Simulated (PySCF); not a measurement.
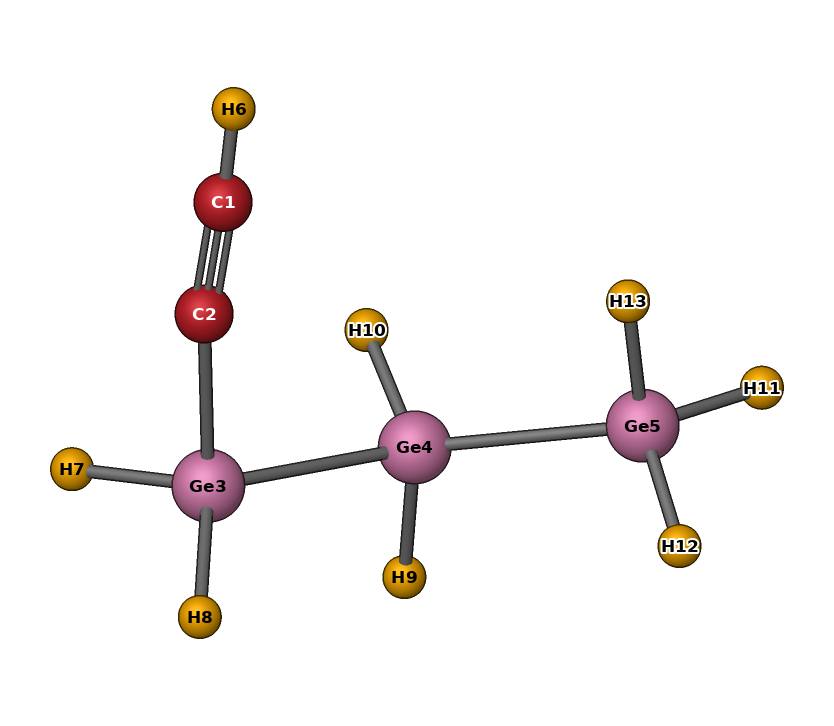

The questions are on isotropic NMR shieldings of the H atoms. Geometry: a frame of a GFN2-xTB molecular-dynamics simulation, not a minimum. Properties computed with GIAO PBE0/pcSseg-1 NMR shielding, non-relativistic, gas phase (PySCF 2.14.0).

Give the isotropic NMR shieldings of the H atoms atom by atom.

| atom | σ (ppm) |
| --- | --- |
| H6 | 31.99 |
| H7 | 26.35 |
| H8 | 24.30 |
| H9 | 27.03 |
| H10 | 27.73 |
| H11 | 28.12 |
| H12 | 28.56 |
| H13 | 28.37 |

The PBE0/pcSseg-1 NMR shielding run behind this (13 atoms in its input) took 1.8 min (wall time) on one thread (processor not recorded).
